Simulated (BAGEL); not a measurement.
**HF/STO-3G (density fitting with cc-pvqz-jkfit) run of C3H2F4 (2,3,3,3-tetrafluoropropene)**

What is the vertical singlet–triplet gap of C3H2F4 (2,3,3,3-tetrafluoropropene) at HF/STO-3G (density fitting with cc-pvqz-jkfit)? 

The results are computed with BAGEL 1.2.2.

## (1) The structure to begin with

C3H2F4: 9 atoms, total charge 0, spin state singlet. As SMILES, `C=C(F)C(F)(F)F`. Geometry: relaxed at PBE0-D4/def2-TZVP.

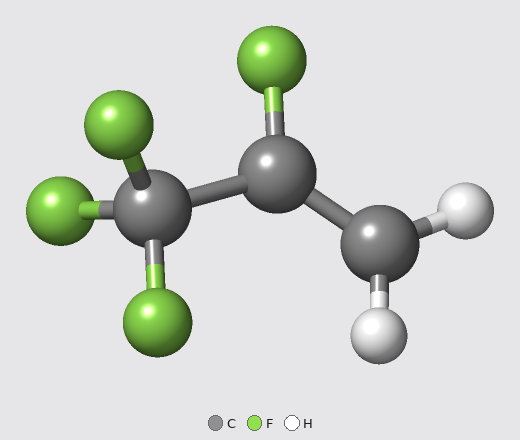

Viewed from a chosen angle; carbon grey, fluorine green, hydrogen white.

## (2) A single-point energy at HF/STO-3G (density fitting with cc-pvqz-jkfit)

Input file hf.json:

```json
{ "bagel": [

{
  "title": "molecule",
  "basis": "sto-3g",
  "df_basis": "cc-pvqz-jkfit",
  "angstrom": true,
  "geometry": [
    { "atom": "C", "xyz": [    0.141300,   -0.942200,    1.073600 ] },
    { "atom": "C", "xyz": [   -0.034700,   -0.525700,   -0.161700 ] },
    { "atom": "F", "xyz": [   -0.225800,   -1.353100,   -1.186000 ] },
    { "atom": "C", "xyz": [   -0.050500,    0.909300,   -0.615200 ] },
    { "atom": "F", "xyz": [   -1.218900,    1.216800,   -1.184200 ] },
    { "atom": "F", "xyz": [    0.143300,    1.739700,    0.407600 ] },
    { "atom": "F", "xyz": [    0.905600,    1.134000,   -1.519800 ] },
    { "atom": "H", "xyz": [    0.136100,   -1.999400,    1.302000 ] },
    { "atom": "H", "xyz": [    0.292200,   -0.225700,    1.866800 ] }
  ]
},
{ "title": "hf" },
{ "title": "print", "file": "orbitals.molden", "orbitals": true }

]}
```

The run is started by

```bash
BAGEL_NUM_THREADS=1 BAGEL hf.json > hf.out
```

Log:

```text
* using 1 threads per process

  ===============================================================
  ===============================================================

  *** Geometry ***

  { "atom" : "C", "xyz" : [      0.267018,     -1.780500,      2.028810 ] },
  { "atom" : "C", "xyz" : [     -0.065573,     -0.993429,     -0.305569 ] },
  { "atom" : "F", "xyz" : [     -0.426700,     -2.556988,     -2.241215 ] },
  { "atom" : "C", "xyz" : [     -0.095431,      1.718328,     -1.162560 ] },
  { "atom" : "F", "xyz" : [     -2.303387,      2.299419,     -2.237814 ] },
  { "atom" : "F", "xyz" : [      0.270798,      3.287557,      0.770252 ] },
  { "atom" : "F", "xyz" : [      1.711336,      2.142949,     -2.872006 ] },
  { "atom" : "H", "xyz" : [      0.257192,     -3.778318,      2.460423 ] },
  { "atom" : "H", "xyz" : [      0.552178,     -0.426511,      3.527741 ] },

  Number of auxiliary basis functions:      844

  Since a DF basis is specified, we compute 2- and 3-index integrals:
    o Being stored without compression. Storage requirement is 0.009 GB

  Number of basis functions:       37
  Number of electrons      :       56

    * METHOD: MOLECULE                             1.78

  *** RHF ***

  === Nuclear Repulsion ===
   334.1960363096

      * DIIS with orbital gradients will be used.

  === RHF iteration (sto-3g) ===
      0       -505.24342880          0.02457504           0.13
      1       -505.46060614          0.00840919           0.13
      2       -505.48552158          0.00157536           0.12
      3       -505.48724126          0.00058293           0.12
      4       -505.48747405          0.00009080           0.12
      5       -505.48748114          0.00001419           0.12
      6       -505.48748131          0.00000377           0.09
      7       -505.48748133          0.00000133           0.09
      8       -505.48748133          0.00000027           0.09
      9       -505.48748133          0.00000009           0.09
     10       -505.48748133          0.00000003           0.09
     11       -505.48748133          0.00000001           0.10
    * SCF iteration converged.

    * Permanent dipole moment:
           (   -0.062550,     0.265075,    -0.465895) a.u.

    * METHOD: HF                                   1.57

    * METHOD: PRINT                                0.02

  ===============================================================
```

It took 4.5 s on 1 thread of AMD EPYC 7R43 (Zen 3), shared host; peak memory 0.089 GiB.

## (3) The triplet

Input file input.json:

```json
{ "bagel" : [

{
  "title" : "molecule",
  "basis" : "sto-3g",
  "df_basis" : "cc-pvqz-jkfit",
  "angstrom" : true,
  "geometry" : [
    { "atom" : "C", "xyz" : [    0.141300,   -0.942200,    1.073600 ] },
    { "atom" : "C", "xyz" : [   -0.034700,   -0.525700,   -0.161700 ] },
    { "atom" : "F", "xyz" : [   -0.225800,   -1.353100,   -1.186000 ] },
    { "atom" : "C", "xyz" : [   -0.050500,    0.909300,   -0.615200 ] },
    { "atom" : "F", "xyz" : [   -1.218900,    1.216800,   -1.184200 ] },
    { "atom" : "F", "xyz" : [    0.143300,    1.739700,    0.407600 ] },
    { "atom" : "F", "xyz" : [    0.905600,    1.134000,   -1.519800 ] },
    { "atom" : "H", "xyz" : [    0.136100,   -1.999400,    1.302000 ] },
    { "atom" : "H", "xyz" : [    0.292200,   -0.225700,    1.866800 ] }
  ]
},
{
  "title" : "uhf",
  "charge" : 0,
  "nopen" : 2
},
{
  "title" : "print",
  "file" : "orbitals.molden",
  "orbitals" : true
}

]}
```

The run is started by

```bash
BAGEL_NUM_THREADS=1 BAGEL input.json > input.out
```

Log:

```text
* using 1 threads per process

  ===============================================================
  ===============================================================

  *** Geometry ***

  { "atom" : "C", "xyz" : [      0.267018,     -1.780500,      2.028810 ] },
  { "atom" : "C", "xyz" : [     -0.065573,     -0.993429,     -0.305569 ] },
  { "atom" : "F", "xyz" : [     -0.426700,     -2.556988,     -2.241215 ] },
  { "atom" : "C", "xyz" : [     -0.095431,      1.718328,     -1.162560 ] },
  { "atom" : "F", "xyz" : [     -2.303387,      2.299419,     -2.237814 ] },
  { "atom" : "F", "xyz" : [      0.270798,      3.287557,      0.770252 ] },
  { "atom" : "F", "xyz" : [      1.711336,      2.142949,     -2.872006 ] },
  { "atom" : "H", "xyz" : [      0.257192,     -3.778318,      2.460423 ] },
  { "atom" : "H", "xyz" : [      0.552178,     -0.426511,      3.527741 ] },

  Number of auxiliary basis functions:      844

  Since a DF basis is specified, we compute 2- and 3-index integrals:
    o Being stored without compression. Storage requirement is 0.009 GB

  Number of basis functions:       37
  Number of electrons      :       56

    * METHOD: MOLECULE                             0.93

  *** Open-shell HF ***

  === Nuclear Repulsion ===
   334.1960363096

      * DIIS with orbital gradients will be used.

  === UHF iteration (sto-3g) ===
      0       -505.12620659          0.04451570           0.25
      1       -505.33136428          0.01273835           0.26
      2       -505.34967288          0.00394411           0.20
      3       -505.35191811          0.00118680           0.17
      4       -505.35274411          0.00042383           0.17
      5       -505.35290427          0.00012694           0.17
      6       -505.35291669          0.00003763           0.17
      7       -505.35291804          0.00000718           0.20
      8       -505.35291829          0.00000152           0.17
      9       -505.35291836          0.00000058           0.17
     10       -505.35291839          0.00000041           0.19
     11       -505.35291841          0.00000017           0.16
     12       -505.35291841          0.00000005           0.17
     13       -505.35291841          0.00000001           0.18
     14       -505.35291841          0.00000000           0.18
    * SCF iteration converged.

    * S^2 (UHF) is 2.0198

    * Permanent dipole moment:
           (   -0.062612,     0.365356,    -0.490786) a.u.

    * METHOD: UHF                                  2.99

    * METHOD: PRINT                                0.01

  ===============================================================
```

Wall time 4.8 s (1 thread of AMD EPYC 7R43 (Zen 3), shared host); peak memory 0.097 GiB.

## (4) What came out

At HF/STO-3G (density fitting with cc-pvqz-jkfit):

```
                                        quantity          value
                           singlet: total energy  -505.48748 Eh
                          singlet: dipole moment         1.37 D
                            singlet: HOMO energy       -9.03 eV
                            singlet: LUMO energy        7.53 eV
                          singlet: HOMO–LUMO gap       16.56 eV
                           triplet: total energy  -505.35292 Eh
                          triplet: dipole moment         1.56 D
                                   triplet: ⟨S²⟩          2.020
vertical energy of the triplet above the singlet       3.662 eV
```

**Reading.** At this shape the triplet lies 3.66 eV (84 kcal/mol) above the singlet. In a minimal basis such a difference can be off by several eV, whatever the method.
